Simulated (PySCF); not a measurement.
C₇H₅N₂ (SMILES N#Cc1[c]ccc(N)c1) (doublet)

Input file:

```
{"job": {"kind": "epr", "basis": "pcH-1"}, "charge": 0, "multiplicity": 2}
N      3.937712    -0.702508     0.384453
C      2.860949    -0.334037     0.247938
C      1.529467     0.107953     0.080811
C      1.215294     1.411977    -0.213312
C     -0.055713     1.869479    -0.384275
C     -1.100174     0.962326    -0.244803
C     -0.841979    -0.378952     0.058108
N     -1.884763    -1.255727     0.267181
C      0.474778    -0.805040     0.216866
H     -0.261332     2.902154    -0.620427
H     -2.121229     1.294842    -0.366208
H     -1.669486    -2.237872     0.217624
H     -2.778563    -0.998030    -0.117558
H      0.694362    -1.837039     0.451435
```

Launched as:

```sh
OMP_NUM_THREADS=1 python probes_run.py task.json out
```

Geometry: GFN2-xTB.

Level of theory: UKS B3LYP, pcH-1 on C H N, non-relativistic, mean-field spin-orbit, GIAO (PySCF 2.14.0, density-fitted response routines).

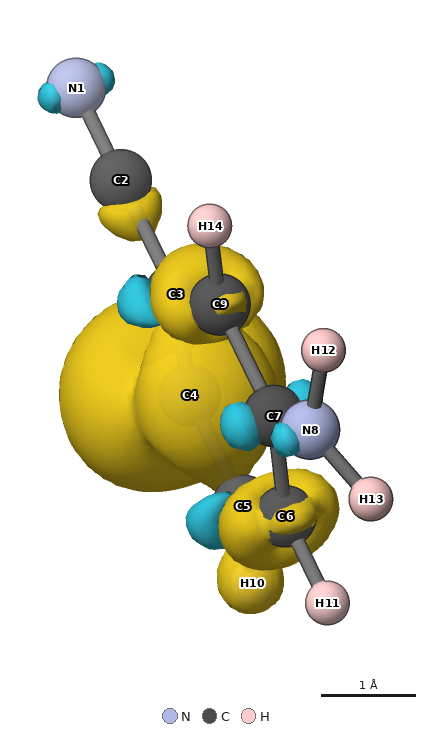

Figure 1. Isosurfaces of the spin density at +0.02 (yellow) and −0.02 e/Å³ (cyan), seen at an oblique angle.

Where is the unpaired spin?

Answer. The unpaired spin (1 electron) lies mostly on C4 (about 0.8), in electrons by Hirshfeld's partition.

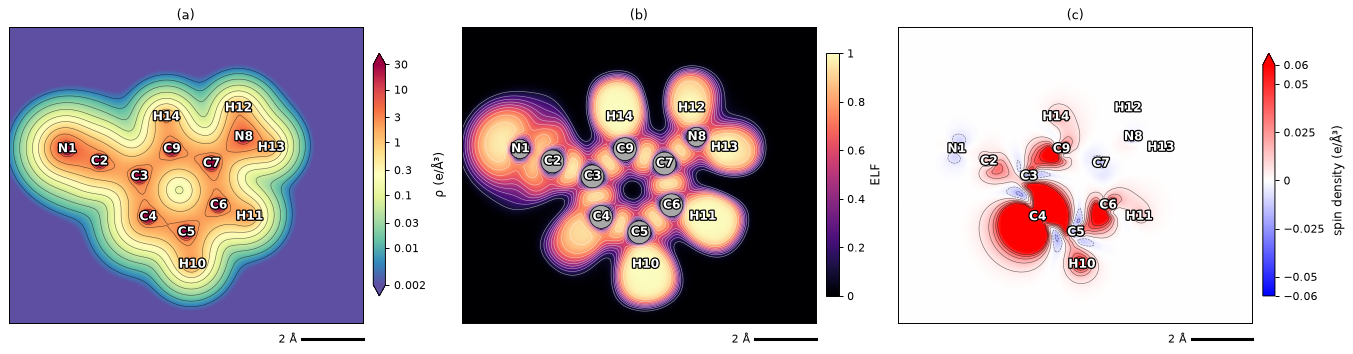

Figure 2. (a) total electron density; (b) ELF; (c) spin density on the plane of atoms C2, C3 and C4. Grey discs cover the atomic cores in the ELF map.

Interpret the plot.

Answer.
- The section cuts through N, C and H sites.
- C–N (1.15 Å): the density is about 3.6 e/Å³ at the midpoint; the ELF peaks at about 0.85 between the atoms: a multiple bond.
- C–C (1.36 Å): ρ is about 2.2 e/Å³ halfway; the ELF peaks at about 0.95 between the atoms (a covalent bond).
- N–H (1.01 Å): ρ is about 2.9 e/Å³ halfway; the ELF climbs to about 1 towards the hydrogen, as it does in any bond to H; an ordinary covalent bond to hydrogen.
- C–C (1.41 Å): ρ is about 2 e/Å³ halfway; the ELF peaks at about 0.95 between the atoms, as expected for a covalent bond.
- C–H (1.08 Å): ρ is about 2 e/Å³ halfway; the ELF climbs to about 1 towards the hydrogen; an ordinary covalent bond to hydrogen.
- The ELF also peaks beside C4 and N1, away from the bonds: non-bonding electrons, paired or unpaired.

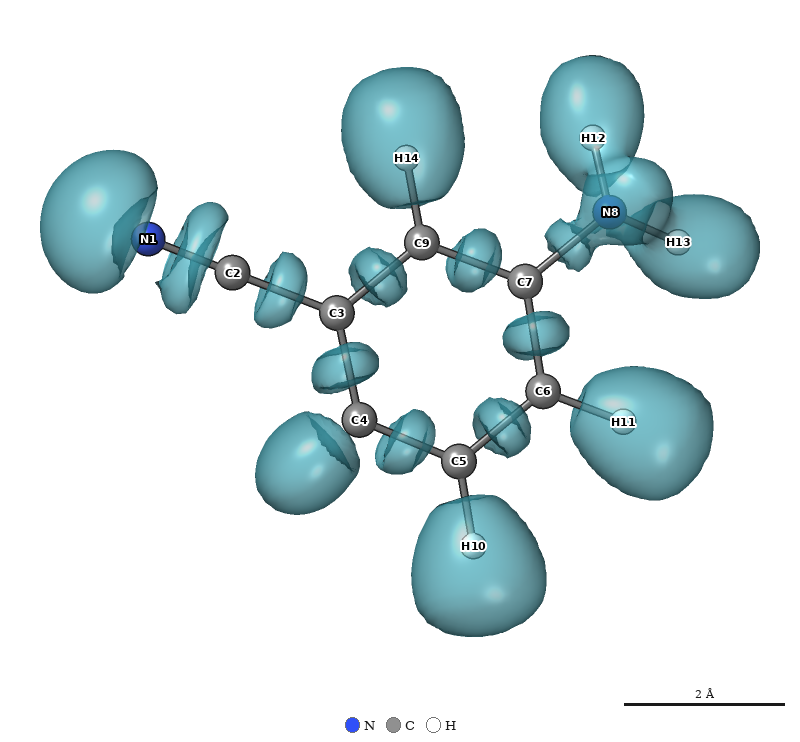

Figure 3. Isosurface of the ELF at 0.8 (cyan), seen at a tilt. Only the valence region is drawn (cores and ρ < 0.01 e/Å³ removed).

Describe the localisation domains.

Answer. The ELF exceeds this value in seven regions between bonded C–C atoms (shared pairs), one region between bonded C–N atoms (shared pairs), three regions around hydrogen nuclei, one lobe on C, pointing away from the bonds (non-bonding electrons), one lobe on N, pointing away from the bonds (non-bonding electrons) and one joined region spread over several atoms (H, N), in which their bonds and any lone pairs are merged.

Time and hardware: the PySCF run behind this (14 atoms in its input) needed 64 s of wall time on one thread of Intel Xeon Platinum 8581C, with a peak memory of 1 GiB. The host was shared, so the time is rough.
